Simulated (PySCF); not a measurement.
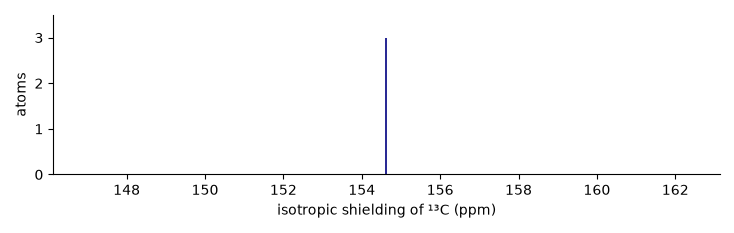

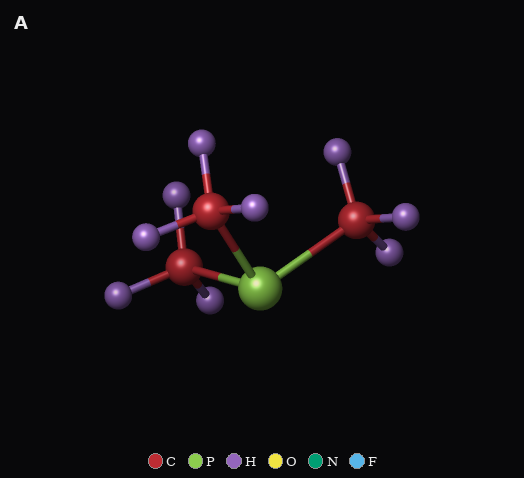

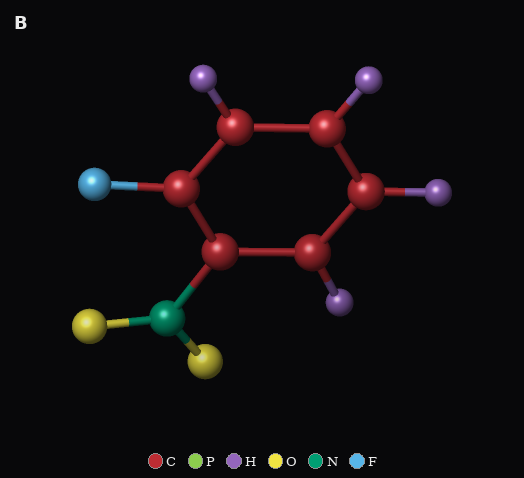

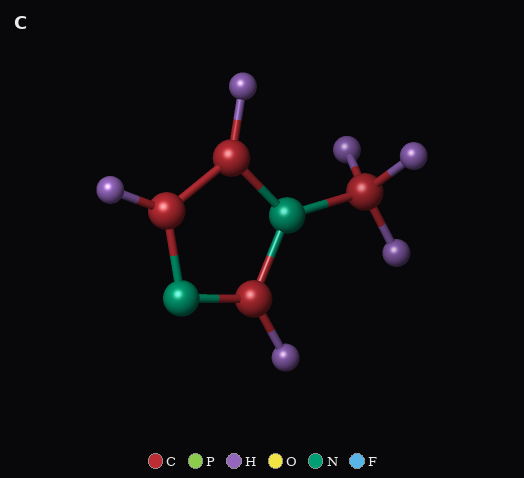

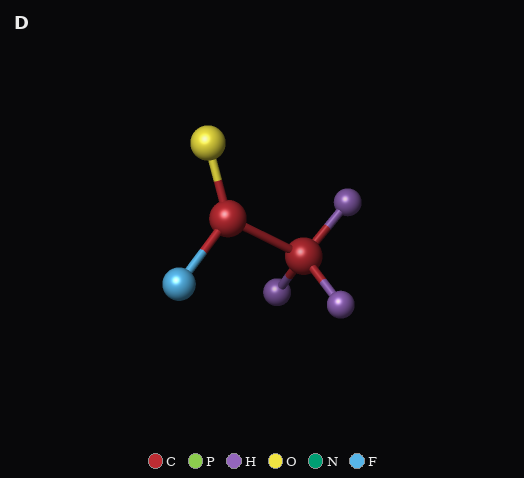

The sticks are computed shieldings of one of the molecules, for one fixed geometry (PBE0-D3(BJ)/def2-SVP) without averaging over rotations. Low shielding means a high chemical shift. Method: GIAO WP04/pcSseg-1 NMR shielding, non-relativistic, IEF-PCM chloroform (PySCF 2.14.0).

Match the spectrum to a structure.

A, `CP(C)C`. Its 3 C atoms give lines at 154.6 (3 atoms) ppm.

Run times: 4 timed runs behind this (WP04/pcSseg-1 NMR shielding; inputs of 7 to 14 atoms) needed 2.4 to 23 s of wall time each, on one thread of Arm Neoverse V1 or Arm Neoverse V2. The hosts were shared with other jobs, which can slow a run.
